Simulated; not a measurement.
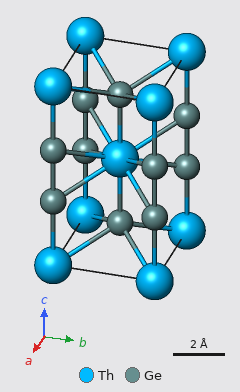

Solid ThGe2 (built on the MoSi2 type) (coarse preliminary run), before the relaxation. The picture is a ball-and-stick view of the conventional cell (2 times the calculation's cell), seen from a free direction. Lengths and directions refer to the drawn axes.

Case: volume 24.529 Å^3/atom.

The calculation used an electronic-structure code, DFT PBEsol, scalar-relativistic, plane waves, PAW.

Input
```yaml
crystal:
  lattice:
    - [-2.1172452528, 2.1172452528, 4.1038765269]
    - [2.1172452528, -2.1172452528, 4.1038765269]
    - [2.1172452528, 2.1172452528, -4.1038765269]
  atoms:
    - { symbol: Th, position: [0.0, 0.0, 0.0] }
    - { symbol: Ge, position: [0.3576523876, 0.3576523876, 0.0] }
    - { symbol: Ge, position: [0.6423476124, 0.6423476124, 0.0] }
basis:
  ecutwfc: 420
  ecutrho_ratio: 4
kpoints:
  mp_grid: { grid: [6, 6, 6] }
hamiltonian:
  xc: pbesol
scf:
  occupations: { method: gaussian, width: 0.05 }
output:
  forces: true
  stress: true
  eigenvalues: true
relax:
  f_tol: 0.04
  max_steps: 40
  cell: { stress_tol: 0.4, fix: [volume] }
```

Launched with:
```bash
dft run input.yaml --threads 4 --pin off --max-ram 4096MiB --backend cpu --events-out ev --progress --plain --runs-dir out
```

**Where does the relaxation end?**

Over 2 accepted moves (3 points after the start) the energy falls by 4.6 meV per cell of the calculation. The largest force component goes from 0.22 to 0.02 eV/Å. Pressure: −1.22 GPa at the start and −1.64 GPa at the end. The SCF was repeated once at an unchanged geometry on a basis and grid sized afresh for the cell, which shifted the energy by less than 0.05 meV per cell of the calculation at most. The largest moves relative to the cell, 0.008 Å, are those of Ge2 and Ge3. Ge3 goes along +c. Th stays in place. The drawn cell changes at constant volume: a = b 4.234 → 4.221 Å (−0.3 %), c 8.208 → 8.259 Å (+0.6 %). Among the contacts that change: Ge2–Ge3 2.337 → 2.368 Å, Th1–Ge2 2.936 → 2.946 Å. The space group stays I4/mmm (No. 139). The run took of the order of 16 core-seconds on a shared host.

The structure at the end:

```
Th Ge
1.0
    -2.11062    2.11062    4.12967
     2.11062   -2.11062    4.12967
     2.11062    2.11062   -4.12967
Th Ge
1 2
Direct
  0.00000 0.00000 0.00000
  0.35667 0.35667 0.00000
  0.64333 0.64333 0.00000
```
